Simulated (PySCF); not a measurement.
# [TlF2]+: forces at shaken geometries

Aim: move all atoms of relaxed [TlF2]+ at random and read energies and forces. It is a constructed species; whether it can be made isn't addressed.

Computed with PySCF 2.14.0. Level: PBE0, Tl def2-SVP with ECP60, F def2-SVP; scalar-relativistic core potentials, no spin–orbit coupling.

3 further runs of the same task are left out: 2 for a known fault of the program, 1 that didn't finish. Runs told in other sessions of the task aren't counted.

**1. Where the work starts**

3 atoms, charge 1, spin multiplicity 1.

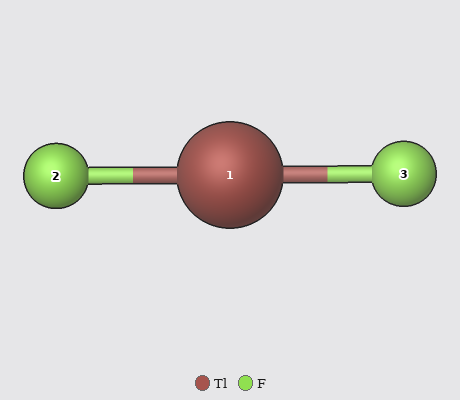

The structure; thallium brown, fluorine green; atoms are numbered from 1 in the order of the file.

Geometry (Å):

```xyz
3
charge 1, multiplicity 1
Tl    0.00000    0.00000    0.39549
F     1.92357    0.00000    0.39653
F    -1.92357    0.00000    0.39653
```

Formal oxidation states: Tl +3. An earlier session relaxed this geometry at PBE0, Tl def2-SVP with ECP60, F def2-SVP (singlet, point group D∞h).

Its energy there is -371.479299 Eh.

**2. Atoms moved at random, σ = 0.1 Å**

run.py (the lines that set the calculation)

```python
mol = gto.M(atom='''
Tl     0.01750    -0.04235     0.37576
F      1.94985     0.02961     0.52544
F     -1.96735     0.01274     0.28735''',
    basis={'Tl': 'def2-SVP', 'F': 'def2-SVP'},
    ecp={'Tl': 'def2-SVP'},
    charge=1, spin=0)
mf = dft.RKS(mol, xc='PBE0')
mf.grids.atom_grid = (50, 194)
mf = mf.density_fit()  # fitting sets: Tl def2-universal-JKFIT, F def2-universal-JKFIT
mf.conv_tol = 1e-08; mf.max_cycle = 55
mf.kernel(dm0)  # dm0: the density of the relaxed state
```

The run is started by

```
$ OMP_NUM_THREADS=2 python run.py
```

Standard output:

```text
init E= -371.438332450377
  HOMO = -0.667977568327065  LUMO = -0.43999735717739  gap/eV = 6.20366
cycle= 1 E= -371.476909582561  delta_E= -0.0386  |g|= 0.031  |ddm|= 0.178
  HOMO = -0.661365066190709  LUMO = -0.430294046004967  gap/eV = 6.28776
cycle= 2 E= -371.476885835961  delta_E= 2.37e-05  |g|= 0.0373  |ddm|= 0.0742
  HOMO = -0.659406594549159  LUMO = -0.429482905198238  gap/eV = 6.25654
cycle= 3 E= -371.477116473083  delta_E= -0.000231  |g|= 0.0154  |ddm|= 0.0459
  HOMO = -0.659791904889585  LUMO = -0.430246950254457  gap/eV = 6.24624
cycle= 4 E= -371.477153777892  delta_E= -3.73e-05  |g|= 0.00578  |ddm|= 0.0135
  HOMO = -0.660489444498226  LUMO = -0.430376289544686  gap/eV = 6.26170
cycle= 5 E= -371.477160429768  delta_E= -6.65e-06  |g|= 0.00136  |ddm|= 0.00565
  HOMO = -0.660357016064628  LUMO = -0.430262820425217  gap/eV = 6.26118
cycle= 6 E= -371.477161124721  delta_E= -6.95e-07  |g|= 0.000233  |ddm|= 0.00263
  HOMO = -0.660364496180026  LUMO = -0.430294889169303  gap/eV = 6.26051
cycle= 7 E= -371.477161149635  delta_E= -2.49e-08  |g|= 3.26e-05  |ddm|= 0.000563
  HOMO = -0.660358670344458  LUMO = -0.43028994516331  gap/eV = 6.26049
cycle= 8 E= -371.47716115047  delta_E= -8.35e-10  |g|= 9.72e-06  |ddm|= 0.000119
  HOMO = -0.66036088036549  LUMO = -0.430290810262758  gap/eV = 6.26053
Extra cycle  E= -371.477161150388  delta_E= 8.21e-11  |g|= 2.39e-05  |ddm|= 2.99e-05
converged SCF energy = -371.477161150388
```

Run time: 0.8 s. Hardware: 2 threads of Arm Neoverse V2, shared host.

It gives: E = -371.477161 Eh (+0.058 eV from the relaxed state), HOMO -17.97 eV, LUMO -11.71 eV, Mulliken charge on Tl1 +1.46 e, largest force component 1.451 eV/Å. 

| atom | Fx | Fy | Fz (eV/Å) |
| --- | --- | --- | --- |
| Tl1 | -1.194 | 0.201 | 0.033 |
| F2 | -0.256 | -0.092 | -0.058 |
| F3 | 1.451 | -0.109 | 0.025 |

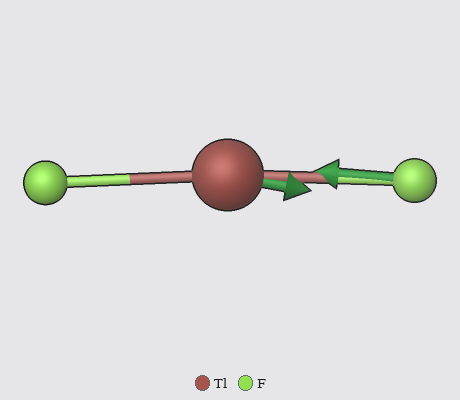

Forces as arrows, the longest for the largest force.

**3. Atoms moved at random, σ = 0.06 Å**

run.py (the lines that set the calculation), as its differences from that of step 2:

```diff
@@ -1,5 +1,5 @@
 mol = gto.M(atom='''
-Tl     0.01750    -0.04235     0.37576
-F      1.94985     0.02961     0.52544
-F     -1.96735     0.01274     0.28735''',
+Tl    -0.02349    -0.02639     0.44144
+F      1.97046    -0.01836     0.34428
+F     -1.94698     0.04475     0.40284''',
     basis={'Tl': 'def2-SVP', 'F': 'def2-SVP'},
```

The run is started by

```
$ OMP_NUM_THREADS=2 python run.py
```

Standard output:

```text
init E= -371.443354932931
  HOMO = -0.666644164863922  LUMO = -0.437848014963375  gap/eV = 6.22586
cycle= 1 E= -371.476407192593  delta_E= -0.0331  |g|= 0.0324  |ddm|= 0.139
  HOMO = -0.657687959801673  LUMO = -0.429620100561877  gap/eV = 6.20604
cycle= 2 E= -371.476104119687  delta_E= 0.000303  |g|= 0.0534  |ddm|= 0.0819
  HOMO = -0.659539523019979  LUMO = -0.429002082592227  gap/eV = 6.27324
cycle= 3 E= -371.47662920456  delta_E= -0.000525  |g|= 0.0145  |ddm|= 0.052
  HOMO = -0.658455152476425  LUMO = -0.429342999108684  gap/eV = 6.23446
cycle= 4 E= -371.476657675662  delta_E= -2.85e-05  |g|= 0.0074  |ddm|= 0.0159
  HOMO = -0.65948317178081  LUMO = -0.429606571129934  gap/eV = 6.25526
cycle= 5 E= -371.476668579398  delta_E= -1.09e-05  |g|= 0.000618  |ddm|= 0.00635
  HOMO = -0.6594826756027  LUMO = -0.429519762756048  gap/eV = 6.25761
cycle= 6 E= -371.476668878018  delta_E= -2.99e-07  |g|= 0.000267  |ddm|= 0.00209
  HOMO = -0.659475954012073  LUMO = -0.429545057499812  gap/eV = 6.25674
cycle= 7 E= -371.476668902407  delta_E= -2.44e-08  |g|= 3.13e-05  |ddm|= 0.000481
  HOMO = -0.659468819749766  LUMO = -0.429540781355609  gap/eV = 6.25666
cycle= 8 E= -371.476668902828  delta_E= -4.21e-10  |g|= 1.12e-05  |ddm|= 7.59e-05
  HOMO = -0.659471841714204  LUMO = -0.42954134289343  gap/eV = 6.25673
Extra cycle  E= -371.476668902681  delta_E= 1.47e-10  |g|= 3.06e-05  |ddm|= 3.64e-05
converged SCF energy = -371.476668902681
```

Run time: 0.8 s. Hardware: 2 threads of Arm Neoverse V2, shared host.

It gives: E = -371.476669 Eh (+0.072 eV from the relaxed state), HOMO -17.95 eV, LUMO -11.69 eV, Mulliken charge on Tl1 +1.46 e, largest force component 1.754 eV/Å. 

| atom | Fx | Fy | Fz (eV/Å) |
| --- | --- | --- | --- |
| Tl1 | 1.754 | 0.102 | -0.231 |
| F2 | -1.642 | -0.051 | 0.149 |
| F3 | -0.112 | -0.051 | 0.082 |

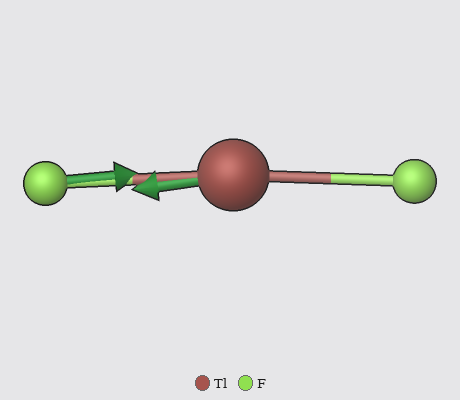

Forces as arrows, the longest for the largest force.

**4. Atoms moved at random, σ = 0.03 Å**

run.py (the lines that set the calculation), as its differences from that of step 3:

```diff
@@ -1,5 +1,5 @@
 mol = gto.M(atom='''
-Tl    -0.02349    -0.02639     0.44144
-F      1.97046    -0.01836     0.34428
-F     -1.94698     0.04475     0.40284''',
+Tl    -0.01485     0.02440     0.38485
+F      1.95133    -0.02002     0.39103
+F     -1.93648    -0.00439     0.41267''',
     basis={'Tl': 'def2-SVP', 'F': 'def2-SVP'},
```

The run is started by

```
$ OMP_NUM_THREADS=2 python run.py
```

Standard output:

```text
init E= -371.459997756826
  HOMO = -0.665791562318019  LUMO = -0.428692762257047  gap/eV = 6.45179
cycle= 1 E= -371.478253733365  delta_E= -0.0183  |g|= 0.0188  |ddm|= 0.0738
  HOMO = -0.662186044331286  LUMO = -0.424697343283416  gap/eV = 6.46240
cycle= 2 E= -371.478150887278  delta_E= 0.000103  |g|= 0.0308  |ddm|= 0.0468
  HOMO = -0.662281341508724  LUMO = -0.424226847148308  gap/eV = 6.47779
cycle= 3 E= -371.47832564585  delta_E= -0.000175  |g|= 0.00794  |ddm|= 0.0298
  HOMO = -0.661865370214004  LUMO = -0.424409770434295  gap/eV = 6.46150
cycle= 4 E= -371.478333752103  delta_E= -8.11e-06  |g|= 0.00413  |ddm|= 0.00853
  HOMO = -0.662360064041885  LUMO = -0.42454707709426  gap/eV = 6.47122
cycle= 5 E= -371.478337097577  delta_E= -3.35e-06  |g|= 0.000306  |ddm|= 0.00341
  HOMO = -0.662356290529918  LUMO = -0.424504727971222  gap/eV = 6.47227
cycle= 6 E= -371.478337162607  delta_E= -6.5e-08  |g|= 0.000133  |ddm|= 0.000946
  HOMO = -0.662356689233816  LUMO = -0.424517949602773  gap/eV = 6.47192
cycle= 7 E= -371.478337168465  delta_E= -5.86e-09  |g|= 1.71e-05  |ddm|= 0.000231
  HOMO = -0.662351158992615  LUMO = -0.424514787689684  gap/eV = 6.47186
Extra cycle  E= -371.478337168347  delta_E= 1.18e-10  |g|= 3.38e-05  |ddm|= 4.53e-05
converged SCF energy = -371.478337168347
```

Wall time 0.8 s (2 threads of Arm Neoverse V2, shared host).

Result: E = -371.478337 Eh (+0.026 eV from the relaxed state), HOMO -18.02 eV, LUMO -11.55 eV, Mulliken charge on Tl1 +1.47 e, largest force component 1.189 eV/Å. 

| atom | Fx | Fy | Fz (eV/Å) |
| --- | --- | --- | --- |
| Tl1 | 1.189 | -0.116 | 0.047 |
| F2 | -1.060 | 0.068 | -0.024 |
| F3 | -0.129 | 0.047 | -0.024 |

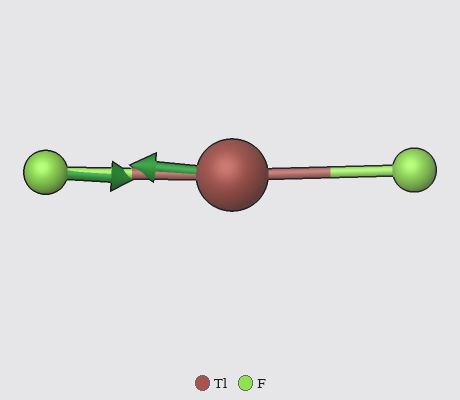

Forces as arrows, the longest for the largest force.

**5. Results**

| σ (Å) | energy rise (eV) | harmonic estimate −½ F·u (eV) | largest force component (eV/Å) |
| --- | --- | --- | --- |
| 0.1 | 0.058 | 0.057 | 1.45 |
| 0.06 | 0.072 | 0.069 | 1.75 |
| 0.03 | 0.026 | 0.025 | 1.19 |

Every displacement raises the energy. For a harmonic well the rise equals −½ F·u; the two differ by at most 4 % here (a move with σ = 0.06 Å), from anharmonicity, the grid and the small forces left at the relaxed point. The bases are small and lack diffuse functions. Spin–orbit coupling is left out.
